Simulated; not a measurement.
# The band structure of Al₂Se₃

A single layer of Al₂Se₃ with a hexagonal cell, 6.3 Å from its lowest to its highest nuclei, with a = 3.790 Å in the plane. These bands were calculated with the PBE functional and spin–orbit coupling (a plane-wave cutoff of 420 eV and 9 × 9 × 1 k-points). Dots are the computed points. Zero is the top of the valence band.

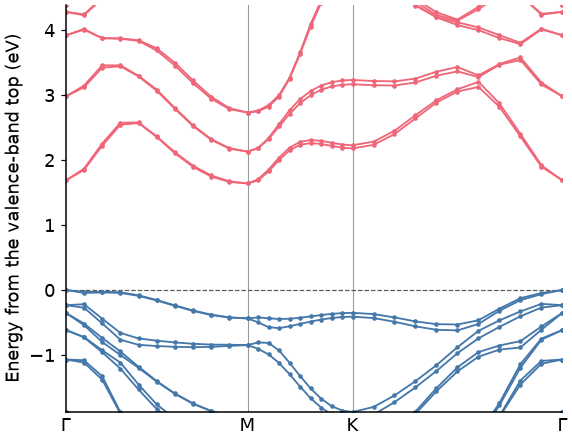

**Where on the path does the valence band peak?** At Γ.

**Where does the lowest empty state lie?** At M.

**Is the gap on this path direct, and how large is it?** Indirect, 1.64 eV; the smallest vertical gap is 1.69 eV.

Gaps from PBE tend to fall short of measured ones, often by a third or more.

Run time: 87 s on 4 threads of Arm Neoverse V1, shared host (SCF and bands, PBE, spin-orbit, Al2Se3, 5 atoms, k-mesh 9×9×1, cutoff 420 eV).
